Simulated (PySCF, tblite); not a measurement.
# CH₅Si radical: changes of charge

What do calculations give for the changes of charge of CH₅Si radical (`C[SiH2]`)?

Computed with tblite 0.8.0 and PySCF 2.14.0 and routines of our own; the level stands in each step. Atoms count from 0.

## 1. The starting structure

7 atoms, charge 0, multiplicity 2; geometry from: start built from the parent or by distance geometry.

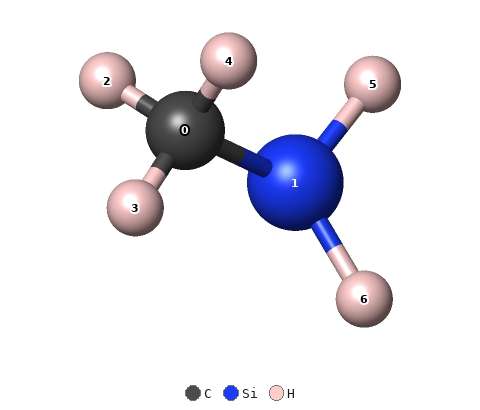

The starting geometry (carbon dark grey, silicon blue, hydrogen pink).

## 2. Optimising the geometry with GFN2-xTB

What the job is given:

```
{"job": {"kind": "relax", "xc": "GFN2-xTB", "basis": "xTB"}, "charge": 0, "multiplicity": 2}
C     -0.783600    -0.129500    -0.001700
Si     0.995900     0.138400    -0.278100
H     -1.298100     0.473300    -0.783600
H     -1.131200    -1.153500    -0.208000
H     -1.144200     0.230500     1.012500
H      1.507300     1.426300     0.128500
H      1.860700    -0.975700     0.076200
```

Started as:

```console
> OMP_NUM_THREADS=1 python redox_run.py task.json out
```

This one command runs all jobs of the session in turn.

Log:

```text
step      E/eV     max force
  0    -172.48794    2.389
  1    -172.58565    0.622
  2    -172.60404    0.529
  3    -172.62625    0.589
  4    -172.63777    0.369
  5    -172.64189    0.147
  6    -172.64339    0.122
  7    -172.64545    0.188
  8    -172.64769    0.208
  9    -172.64999    0.142
 10    -172.65123    0.103
 11    -172.65173    0.071
 12    -172.65213    0.071
 13    -172.65267    0.084
 14    -172.65319    0.079
 15    -172.65356    0.058
 16    -172.65375    0.034
 17    -172.65384    0.033
 18    -172.65393    0.037
 19    -172.65403    0.037
 20    -172.65417    0.048
 21    -172.65437    0.058
 22    -172.65457    0.049
 23    -172.65473    0.034
 24    -172.65484    0.033
 25    -172.65497    0.038
 26    -172.65517    0.064
 27    -172.65547    0.083
 28    -172.65580    0.072
 29    -172.65607    0.044
 30    -172.65631    0.057
 31    -172.65669    0.076
 32    -172.65730    0.127
 33    -172.65803    0.142
 34    -172.65864    0.093
 35    -172.65910    0.069
 36    -172.65948    0.058
 37    -172.65984    0.061
 38    -172.66007    0.058
 39    -172.66019    0.036
 40    -172.66024    0.036
 41    -172.66031    0.031
 42    -172.66040    0.034
 43    -172.66051    0.027
 44    -172.66059    0.022
 45    -172.66064    0.018
 46    -172.66069    0.023
 47    -172.66072    0.017
 48    -172.66073    0.007
```

The steps of the relaxation: (not every step is listed)

```tsv
step	energy from step 0 (eV)	largest force (eV/Å)
0	0.0000	2.3889
1	-0.0977	0.6220
2	-0.1161	0.5294
3	-0.1383	0.5894
4	-0.1498	0.3686
5	-0.1539	0.1466
6	-0.1555	0.1218
7	-0.1575	0.1883
8	-0.1598	0.2083
11	-0.1638	0.0710
14	-0.1652	0.0790
17	-0.1659	0.0330
20	-0.1662	0.0475
23	-0.1668	0.0341
26	-0.1672	0.0639
29	-0.1681	0.0436
32	-0.1694	0.1270
35	-0.1712	0.0693
38	-0.1721	0.0578
41	-0.1724	0.0312
43	-0.1726	0.0266
44	-0.1727	0.0216
45	-0.1727	0.0185
46	-0.1727	0.0233
47	-0.1728	0.0175
48	-0.1728	0.0068
```

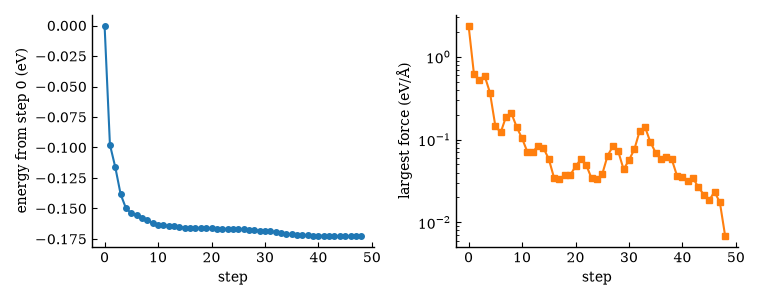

Energy and largest force along the relaxation.

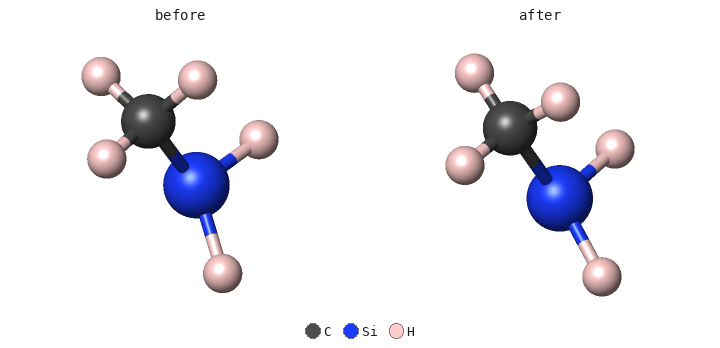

The geometry before (left) and after (right).

Close pairs (by a distance rule), those that changed most:

```tsv
bond	before (Å)	after (Å)	change (Å)
C0–Si1	1.821	1.894	+0.073
C0–H4	1.135	1.089	-0.046
C0–H2	1.113	1.087	-0.027
C0–H3	1.101	1.087	-0.014
Si1–H5	1.444	1.458	+0.014
Si1–H6	1.454	1.458	+0.003
```

The end geometry stands in the next job.

## 3. Harmonic vibrations with GFN2-xTB

What the job is given:

```
{"job": {"kind": "ir", "xc": "GFN2-xTB", "basis": "xTB"}, "charge": 0, "multiplicity": 2}
C     -0.811362    -0.116436    -0.050386
Si     1.050434     0.092441    -0.326243
H     -1.382683     0.609335    -0.622803
H     -1.148300    -1.107348    -0.342621
H     -1.065549     0.020497     1.000138
H      1.519869     1.444882    -0.050758
H      1.844258    -0.933562     0.338516
```

Log:

```text
mode    cm-1     km/mol
  1     149.1      0.05
  2     486.8     33.84
  3     504.7     37.15
  4     739.0     39.12
  5     772.1    228.06
  6     834.7     56.41
  7     838.2     78.52
  8    1370.4      2.08
  9    1490.4      0.07
 10    1491.0      0.67
 11    2289.8    134.34
 12    2304.3    592.00
 13    2986.7     29.69
 14    3033.1     36.98
 15    3035.6     10.93
ZPE 133.538  H(298)-E 147.236  G(298)-E 66.567 kJ/mol  S 270.56 J/(mol K)
```

Which atoms move in the most intense modes:

```tsv
cm⁻¹	km/mol	atoms
505	37.1	H5 43 %, H6 41 %
739	39.1	H5 30 %, H6 30 %, C0 26 %
772	228.1	Si1 29 %, C0 26 %, H5 18 %, H6 18 %
835	56.4	H4 47 %, C0 16 %, H2 15 %, H3 14 %
838	78.5	H3 35 %, H2 33 %, C0 17 %
2290	134.3	H5 55 %, H6 43 %
2304	592.0	H6 53 %, H5 42 %
3033	37.0	H3 46 %, H2 46 %
```

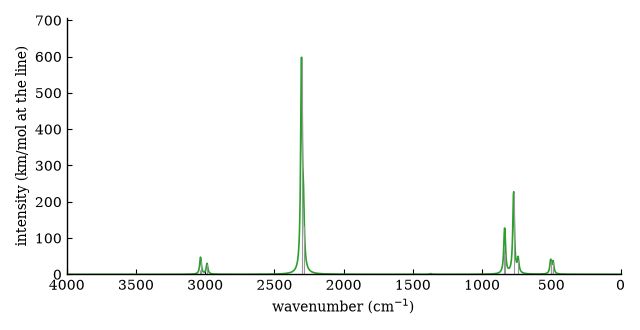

The infrared spectrum from these modes, unscaled. Lines are broadened to a width of 14 cm⁻¹ (Lorentzian).

## 4. Optimising the geometry at PBE0-D3(BJ)/ma-def2-SVP

The job, as its differences from that of step 3:

```diff
@@ -1,2 +1,2 @@
-{"job": {"kind": "ir", "xc": "GFN2-xTB", "basis": "xTB"}, "charge": 0, "multiplicity": 2}
+{"job": {"xc": "PBE0", "basis": "ma-def2-SVP", "d3": "d3bj", "grid": 1, "kind": "geom"}, "charge": 0, "multiplicity": 2}
 C     -0.811362    -0.116436    -0.050386
```

Log:

```text
step   0  E = -330.26002620  max force = 0.016670
step   1  E = -330.26171701  max force = 0.003544
step   2  E = -330.26178452  max force = 0.000758
step   3  E = -330.26179420  max force = 0.000109
optimisation converged
```

It took 5.1 s on 1 thread of Arm Neoverse V1, shared host.

The steps of the relaxation:

```tsv
step	energy from step 0 (eV)	largest force component (eV/Å)
0	0.0000	0.8572
1	-0.0460	0.1822
2	-0.0478	0.0390
3	-0.0481	0.0056
```

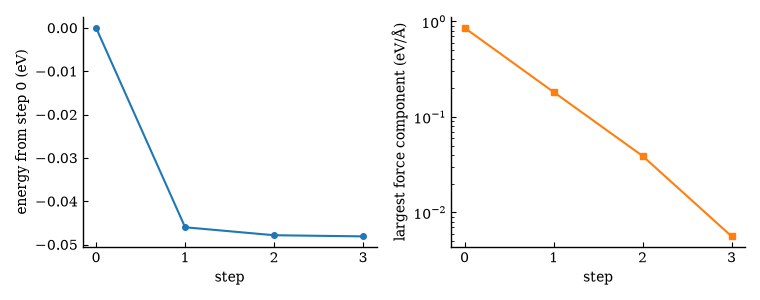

Energy and largest force along the relaxation.

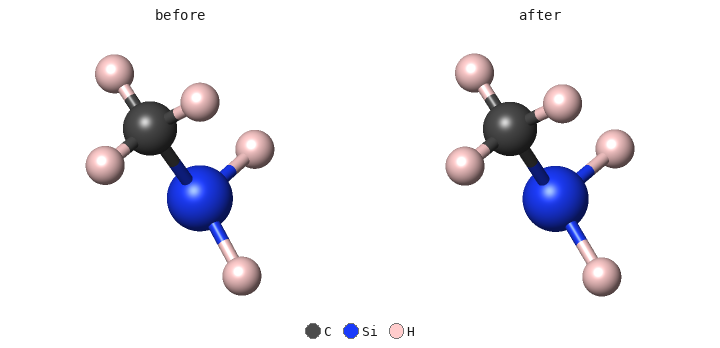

Before and after, at one scale.

Close pairs (by a distance rule), those that changed most:

```tsv
bond	before (Å)	after (Å)	change (Å)
Si1–H6	1.458	1.498	+0.040
Si1–H5	1.458	1.498	+0.040
C0–H2	1.087	1.100	+0.014
C0–H3	1.087	1.100	+0.014
C0–H4	1.089	1.103	+0.013
C0–Si1	1.894	1.883	-0.010
```

The final coordinates are the input of the step that follows.

```tsv
at the end point	value
point group (found at 0.08 Å tolerance)	Cs
rotational constants (GHz, main isotopes)	72.293, 11.641, 11.064
dipole moment (D)	0.86
⟨S²⟩	0.752
```

## 5. Harmonic vibrations (CH5Si radical): PBE0-D3(BJ)/ma-def2-SVP

What the job is given:

```
{"job": {"xc": "PBE0", "basis": "ma-def2-SVP", "d3": "d3bj", "grid": 2, "kind": "hessian"}, "charge": 0, "multiplicity": 2}
C     -0.810685    -0.117823    -0.045392
Si     1.030729     0.082448    -0.386478
H     -1.397918     0.619707    -0.612666
H     -1.156351    -1.122790    -0.330229
H     -1.025996     0.026140     1.026539
H      1.515669     1.457814    -0.046122
H      1.848057    -0.939655     0.341460
```

Log:

```text
coarse grid: 5816 points
cycle   1  E = -330.1995686770  dE = -1.652e-01  |g| = 1.888e-01  |ddm| = 1.636e+00
cycle   2  E = -330.1950467176  dE =  4.522e-03  |g| = 2.115e-01  |ddm| = 3.767e-01
cycle   3  E = -330.2201120629  dE = -2.507e-02  |g| = 1.388e-02  |ddm| = 1.890e-01
cycle   4  E = -330.2202759734  dE = -1.639e-04  |g| = 3.913e-03  |ddm| = 2.562e-02
cycle   5  E = -330.2202910899  dE = -1.512e-05  |g| = 1.025e-03  |ddm| = 1.008e-02
cycle   6  E = -330.2202923552  dE = -1.265e-06  |g| = 3.196e-04  |ddm| = 2.283e-03
final grid: 50000 points
cycle   7  E = -330.2617927245  dE = -5.350e-06  |g| = 3.116e-03  |ddm| = 1.153e-02
cycle   8  E = -330.2617900165  dE =  2.708e-06  |g| = 3.826e-03  |ddm| = 5.679e-03
cycle   9  E = -330.2617979861  dE = -7.970e-06  |g| = 4.401e-05  |ddm| = 3.185e-03
cycle  10  E = -330.2617979881  dE = -1.985e-09  |g| = 1.511e-05  |ddm| = 1.117e-04
cycle  11  E = -330.2617979883  dE = -2.603e-10  |g| = 4.020e-06  |ddm| = 3.874e-05
cycle  12  E = -330.2617979883  dE = -2.092e-11  |g| = 1.554e-06  |ddm| = 1.179e-05
converged SCF energy = -330.2617979883

mode    cm-1
  1     181.3
  2     517.0
  3     551.2
  4     699.2
  5     824.9
  6     876.3
  7     923.6
  8    1256.0
  9    1424.0
 10    1427.5
 11    2197.3
 12    2219.3
 13    3052.4
 14    3153.6
 15    3174.0
ZPE 134.446  H(298)-E 147.805  G(298)-E 67.807 kJ/mol  S 268.31 J/(mol K)
```

Run time: 38 s. Hardware: 1 thread of Arm Neoverse V1, shared host; peak memory 0.93 GiB.

Zero-point energy 134.45 kJ/mol (xTB gave 133.54).

## 6. Single point (CH5Si radical): B3LYP-D3(BJ)/ma-def2-TZVP

Geometry: PBE0-D3(BJ)/ma-def2-SVP.

The job, as its differences from that of step 5:

```diff
@@ -1,2 +1,2 @@
-{"job": {"xc": "PBE0", "basis": "ma-def2-SVP", "d3": "d3bj", "grid": 2, "kind": "hessian"}, "charge": 0, "multiplicity": 2}
+{"job": {"kind": "sp", "xc": "B3LYP", "basis": "ma-def2-TZVP", "d3": "d3bj", "grid": 2}, "charge": 0, "multiplicity": 2}
 C     -0.810685    -0.117823    -0.045392
```

Log:

```text
coarse grid: 5816 points
cycle   1  E = -330.5856068234  dE = -1.528e-01  |g| = 2.477e-01  |ddm| = 1.253e+00
cycle   2  E = -330.5667804502  dE =  1.883e-02  |g| = 3.066e-01  |ddm| = 3.500e-01
cycle   3  E = -330.6167580527  dE = -4.998e-02  |g| = 2.109e-02  |ddm| = 2.020e-01
cycle   4  E = -330.6170499379  dE = -2.919e-04  |g| = 5.860e-03  |ddm| = 2.353e-02
cycle   5  E = -330.6170707746  dE = -2.084e-05  |g| = 1.291e-03  |ddm| = 7.622e-03
cycle   6  E = -330.6170721192  dE = -1.345e-06  |g| = 3.839e-04  |ddm| = 1.932e-03
final grid: 50000 points
cycle   7  E = -330.6123729361  dE = -1.174e-05  |g| = 2.631e-03  |ddm| = 1.463e-02
cycle   8  E = -330.6123701554  dE =  2.781e-06  |g| = 3.481e-03  |ddm| = 3.554e-03
cycle   9  E = -330.6123762874  dE = -6.132e-06  |g| = 1.042e-04  |ddm| = 2.092e-03
cycle  10  E = -330.6123762934  dE = -6.006e-09  |g| = 2.980e-05  |ddm| = 1.072e-04
converged SCF energy = -330.6123762934
```

Wall time 2.1 s (1 thread of Arm Neoverse V1, shared host).

## 7. Single point (CH5Si+): B3LYP-D3(BJ)/ma-def2-TZVP

Geometry: PBE0-D3(BJ)/ma-def2-SVP, that of another charge or spin state.

The job, as its differences from that of step 6:

```diff
@@ -1,2 +1,2 @@
-{"job": {"kind": "sp", "xc": "B3LYP", "basis": "ma-def2-TZVP", "d3": "d3bj", "grid": 2}, "charge": 0, "multiplicity": 2}
+{"job": {"kind": "sp", "xc": "B3LYP", "basis": "ma-def2-TZVP", "d3": "d3bj", "grid": 2}, "charge": 1, "multiplicity": 1}
 C     -0.810685    -0.117823    -0.045392
```

Log:

```text
coarse grid: 5816 points
cycle   1  E = -330.2631262621  dE =  1.697e-01  |g| = 4.149e-01  |ddm| = 1.741e+00
cycle   2  E = -330.2183182772  dE =  4.481e-02  |g| = 5.722e-01  |ddm| = 8.744e-01
cycle   3  E = -330.3144275161  dE = -9.611e-02  |g| = 6.037e-02  |ddm| = 4.856e-01
cycle   4  E = -330.3154674573  dE = -1.040e-03  |g| = 2.019e-02  |ddm| = 6.510e-02
cycle   5  E = -330.3155576927  dE = -9.024e-05  |g| = 3.239e-03  |ddm| = 1.523e-02
cycle   6  E = -330.3155611841  dE = -3.491e-06  |g| = 7.612e-04  |ddm| = 2.832e-03
final grid: 50000 points
cycle   7  E = -330.3108564201  dE = -1.165e-05  |g| = 3.232e-03  |ddm| = 1.760e-02
cycle   8  E = -330.3108538489  dE =  2.571e-06  |g| = 4.409e-03  |ddm| = 4.550e-03
cycle   9  E = -330.3108589477  dE = -5.099e-06  |g| = 1.759e-04  |ddm| = 2.907e-03
cycle  10  E = -330.3108589583  dE = -1.060e-08  |g| = 3.194e-05  |ddm| = 1.922e-04
cycle  11  E = -330.3108589587  dE = -3.344e-10  |g| = 8.765e-06  |ddm| = 2.919e-05
converged SCF energy = -330.3108589587
```

Wall time 1.2 s (1 thread of Arm Neoverse V1, shared host).

## 8. Geometry optimisation with GFN2-xTB

This step treats CH5Si+, `C[SiH2+]`.

What the job is given:

```
{"job": {"kind": "relax", "xc": "GFN2-xTB", "basis": "xTB"}, "charge": 1, "multiplicity": 1}
C     -0.794400    -0.123900    -0.050700
Si     1.020000     0.091100    -0.409500
H     -1.380500     0.612100    -0.609500
H     -1.158800    -1.108200    -0.350800
H     -1.029200     0.022300     1.037900
H      1.504700     1.456100    -0.054900
H      1.848500    -0.933800     0.330500
```

Log:

```text
step      E/eV     max force
  0    -161.69011    3.019
  1    -161.85169    2.417
  2    -162.15255    1.478
  3    -162.23217    0.940
  4    -162.27608    0.638
  5    -162.28940    0.553
  6    -162.31860    0.377
  7    -162.32707    0.336
  8    -162.34862    0.348
  9    -162.36000    0.315
 10    -162.36712    0.205
 11    -162.36975    0.185
 12    -162.37256    0.166
 13    -162.37435    0.104
 14    -162.37483    0.043
 15    -162.37488    0.011
 16    -162.37488    0.010
```

Along the way:

```tsv
step	energy from step 0 (eV)	largest force (eV/Å)
0	0.0000	3.0194
1	-0.1616	2.4173
2	-0.4624	1.4785
3	-0.5421	0.9402
4	-0.5860	0.6383
5	-0.5993	0.5527
6	-0.6285	0.3771
7	-0.6370	0.3359
8	-0.6585	0.3483
9	-0.6699	0.3146
10	-0.6770	0.2049
11	-0.6796	0.1852
12	-0.6824	0.1664
13	-0.6842	0.1041
14	-0.6847	0.0430
15	-0.6848	0.0110
16	-0.6848	0.0099
```

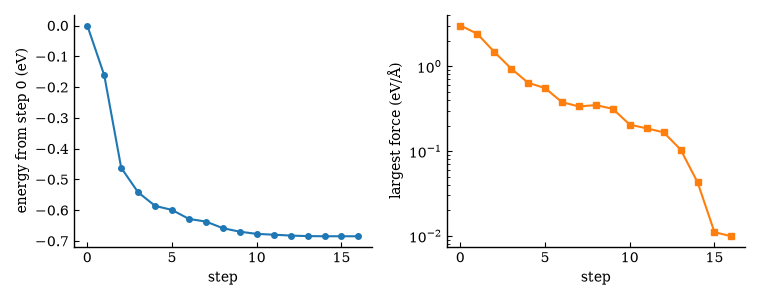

Energy and force, step by step.

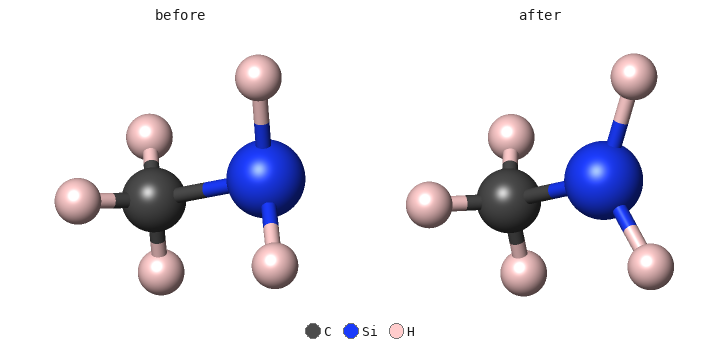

The geometry before (left) and after (right).

Distances of close pairs at the start and the end, largest changes first:

```tsv
bond	before (Å)	after (Å)	change (Å)
Si1–H6	1.511	1.458	-0.054
Si1–H5	1.491	1.458	-0.034
C0–H4	1.123	1.094	-0.029
C0–Si1	1.862	1.866	+0.004
C0–H3	1.092	1.095	+0.004
C0–H2	1.094	1.095	+0.001
```

The next job starts from the end point, and lists it.

## 9. Vibrational analysis with GFN2-xTB

What the job is given:

```
{"job": {"kind": "ir", "xc": "GFN2-xTB", "basis": "xTB"}, "charge": 1, "multiplicity": 1}
C     -0.837625    -0.114035    -0.003077
Si     1.011211     0.139325    -0.038967
H     -1.361137     0.620145    -0.624920
H     -1.119325    -1.109997    -0.361203
H     -1.234373    -0.014573     1.011448
H      1.603211     1.456254    -0.238507
H      1.948210    -0.961469     0.148183
```

Log:

```text
mode    cm-1     km/mol
  1      27.5      0.03
  2     390.5     30.14
  3     601.3      2.91
  4     724.8    119.03
  5     796.2     89.70
  6     803.0    116.70
  7     812.8     98.87
  8    1324.1     81.12
  9    1353.5     21.35
 10    1356.3     18.01
 11    2344.1    161.06
 12    2360.0      7.18
 13    2953.5     12.44
 14    2955.9     35.67
 15    2972.6     37.78
ZPE 130.250  H(298)-E 144.693  G(298)-E 63.757 kJ/mol  S 271.46 J/(mol K)
```

The strongest bands and the atoms that carry them (share of the mass-weighted mode):

```tsv
cm⁻¹	km/mol	atoms
725	119.0	H5 48 %, H6 47 %
796	89.7	H4 41 %, C0 16 %
803	116.7	H2 35 %, H3 35 %, C0 18 %
813	98.9	C0 48 %, Si1 34 %
1324	81.1	H4 28 %, H3 27 %, H2 27 %, C0 18 %
2344	161.1	H6 49 %, H5 46 %
2956	35.7	H3 67 %, H2 23 %
2973	37.8	H4 89 %
```

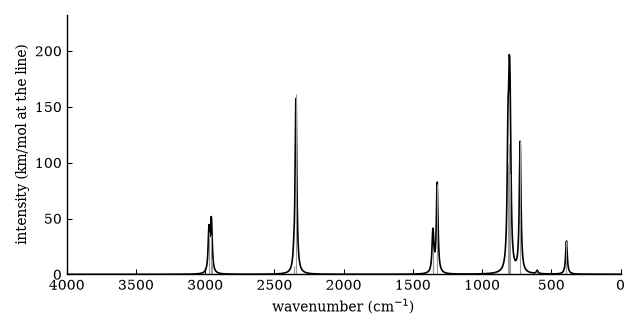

The infrared spectrum from these modes, unscaled. Lines are broadened to a width of 14 cm⁻¹ (Lorentzian).

## 10. Optimising the geometry at PBE0-D3(BJ)/ma-def2-SVP

This step treats CH₅Si+, `C[SiH2+]`.

The job, as its differences from that of step 9:

```diff
@@ -1,2 +1,2 @@
-{"job": {"kind": "ir", "xc": "GFN2-xTB", "basis": "xTB"}, "charge": 1, "multiplicity": 1}
+{"job": {"xc": "PBE0", "basis": "ma-def2-SVP", "d3": "d3bj", "grid": 1, "kind": "geom"}, "charge": 1, "multiplicity": 1}
 C     -0.837625    -0.114035    -0.003077
```

Log:

```text
step   0  E = -329.98510700  max force = 0.027593
step   1  E = -329.97916043  max force = 0.032121
step   2  E = -329.98399425  max force = 0.022625
step   3  E = -329.98672141  max force = 0.006365
step   4  E = -329.98720489  max force = 0.002021
step   5  E = -329.98723246  max force = 0.000326
step   6  E = -329.98723431  max force = 0.000040
optimisation converged
```

Run time: 5.6 s. Hardware: 1 thread of Arm Neoverse V1, shared host.

Relaxation path: (the energy doesn't fall at every step)

```tsv
step	energy from step 0 (eV)	largest force component (eV/Å)
0	0.0000	1.4189
1	0.1618	1.6517
2	0.0303	1.1634
3	-0.0439	0.3273
4	-0.0571	0.1039
5	-0.0578	0.0168
6	-0.0579	0.0021
```

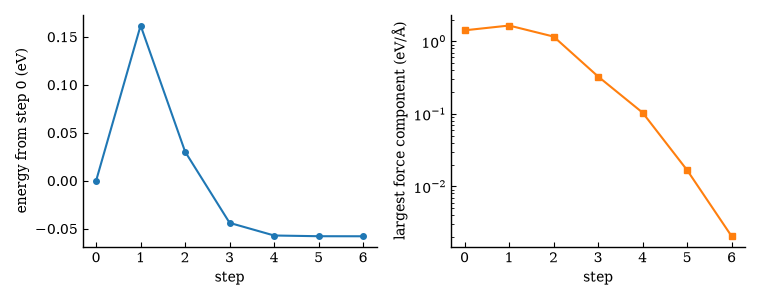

Energy and largest force along the relaxation.

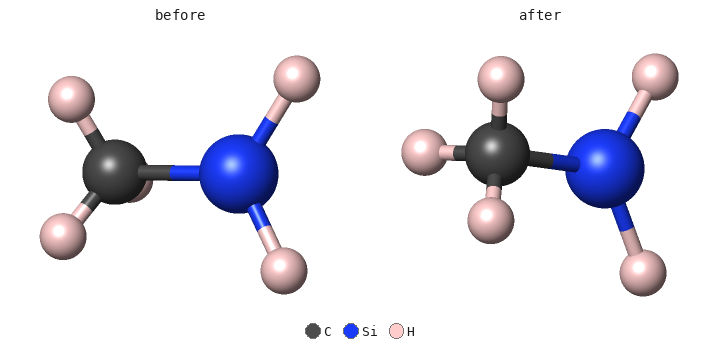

The geometry before (left) and after (right).

Distances of close pairs at the start and the end, largest changes first:

```tsv
bond	before (Å)	after (Å)	change (Å)
C0–Si1	1.866	1.814	-0.052
Si1–H5	1.458	1.480	+0.023
Si1–H6	1.458	1.480	+0.023
C0–H4	1.094	1.112	+0.018
C0–H3	1.095	1.102	+0.006
C0–H2	1.095	1.101	+0.006
```

The end geometry stands in the next job.

```tsv
at the end point	value
point group (found at 0.08 Å tolerance)	Cs
rotational constants (GHz, main isotopes)	78.294, 12.370, 11.442
```

(Continued in part 2 of 4.)
